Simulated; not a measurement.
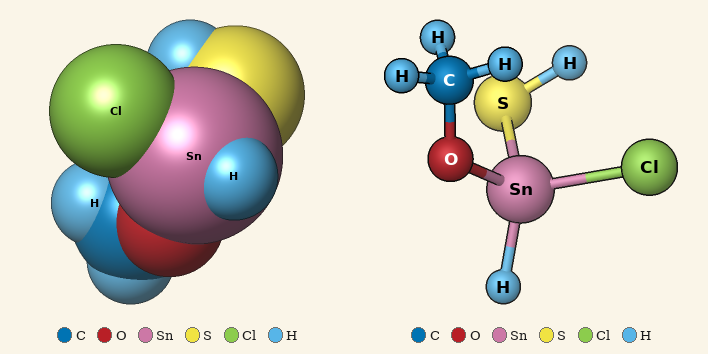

Figure made from data computed with an electronic-structure code.

Both panels show the same species.

State: charge +1, doublet. Geometry: the geometry of the neutral molecule.

Identify the structure.

It has 10 atoms: 1 carbon, 5 hydrogen, 1 chlorine, 1 oxygen, 1 sulfur and 1 tin (CH5ClOSSn(+)). It is an open-shell species. Coordination: 1 C tetrahedral; 1 O bent; 1 Sn tetrahedral; 1 S bent.

The PBE-D4/def2-TZVPP run behind this (10 atoms in its input) took 56 s on 2 threads (processor not recorded). The program was a development build.
